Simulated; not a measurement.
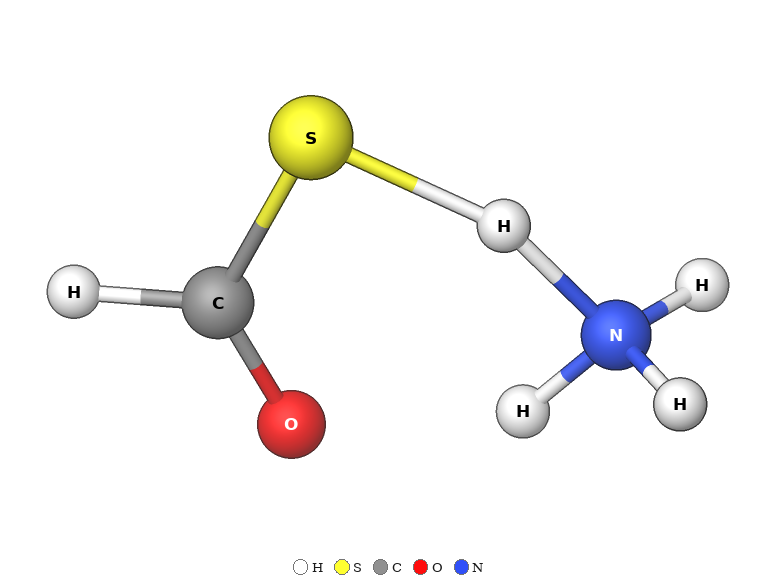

The picture shows the input geometry.

The calculation was set up as follows.

```yaml
crystal:
  periodic: [false, false, false]
  atoms:
    - {symbol: H, position_ang: [0.035361, -0.894850, -0.431485]}
    - {symbol: S, position_ang: [0.526015, -0.029905, -1.751784]}
    - {symbol: C, position_ang: [0.396921, 1.419087, -0.815202]}
    - {symbol: H, position_ang: [0.666853, 2.337505, -1.386244]}
    - {symbol: O, position_ang: [0.054203, 1.525132, 0.356813]}
    - {symbol: H, position_ang: [-0.325396, -0.103075, 1.041293]}
    - {symbol: N, position_ang: [-0.353085, -1.111689, 0.778086]}
    - {symbol: H, position_ang: [-1.296559, -1.486451, 0.863742]}
    - {symbol: H, position_ang: [0.295588, -1.655754, 1.344780]}
basis:
  gaussian: {orbitals: def2-TZVP}
hamiltonian: {xc: pbe0, dispersion: d4}
saddle:
  f_tol: 0.01
  max_steps: 150
  mode_guess:
    - [-0.2269, -0.3757, 0.6188]
    - [0.0593, 0.0892, -0.1649]
    - [-0.0117, -0.1107, -0.0000]
    - [-0.0545, 0.0250, 0.1895]
    - [-0.0437, -0.2405, 0.0599]
    - [0.1146, 0.2529, -0.2910]
    - [0.0577, 0.1253, -0.1470]
    - [0.0510, 0.1173, -0.1330]
    - [0.0542, 0.1172, -0.1322]
```

Output (its end):

```
mean field -15484.09257151 eV, -569.0299065082 hartree, gradient 1.1e-6 eV, S^2 0.000000; 0 other end points of the search recorded, 0 dependent functions left out
the calculation of the forces begins
reference -15484.09259709 eV, -569.0299074480 hartree; 21, 21 occupied and 139, 139 virtual orbitals, 977 factors
977 factors; their error is unknown
mean field -15484.09257355 eV, -569.0299065831 hartree, gradient 1.1e-5 eV, S^2 0.000000; 1 other end points of the search recorded, 0 dependent functions left out
the calculation of the forces begins
reference -15484.09259912 eV, -569.0299075229 hartree; 21, 21 occupied and 139, 139 virtual orbitals, 977 factors
saddle step   8: F+E_penalty+E_count = -15484.22221473 eV  max|allowed force component| = 1.447e-3 eV/Å  curvature = -1.9950 eV/Å² (error put at 0.0061; -2.0010 at half of saddle.amplitude)  mode residual = 3.01e-1 eV/Å²  Δτ_max = 0.0048 Å  (1 rotations, 92 force calls, 2201 SCF iters)  order check (unasked): positive, curvature across the mode = +0.2093 eV/Å²; +0.0819 less its residual, +0.0816 less it at half of saddle.amplitude; error put at 0.0003 (84 force calls)  cluster: 3 rotations left out, max|force component along them| = 4.308e-8 eV/Å
Total energy: -15484.22224030 eV, -569.0346717482 hartree
Atom 0 at     0.029411    -0.888599    -0.409720 Å, force    -0.000110    -0.000014     0.000150 eV/Å
Atom 1 at     0.525001    -0.026619    -1.747371 Å, force    -0.000167     0.000960     0.000919 eV/Å
Atom 2 at     0.400055     1.425074    -0.823419 Å, force     0.000044    -0.001447    -0.000643 eV/Å
Atom 3 at     0.668607     2.331068    -1.394057 Å, force    -0.000014     0.000185     0.000146 eV/Å
Atom 4 at     0.058878     1.540857     0.346824 Å, force     0.000121     0.000354    -0.000351 eV/Å
Atom 5 at    -0.334647    -0.116626     1.066877 Å, force     0.000120    -0.000420     0.000105 eV/Å
Atom 6 at    -0.353873    -1.110336     0.781124 Å, force     0.000091     0.001041    -0.000292 eV/Å
Atom 7 at    -1.288964    -1.493235     0.850567 Å, force     0.000133    -0.000457    -0.000012 eV/Å
Atom 8 at     0.295434    -1.661582     1.329174 Å, force    -0.000219    -0.000202    -0.000023 eV/Å
Dipole moment:    -0.263169    -0.669568     0.635767 e Å
```

Time and hardware: the calculation behind this (9 atoms in its input) took 4.2 min of wall time on 4 threads (processor not recorded). The program was a development build.
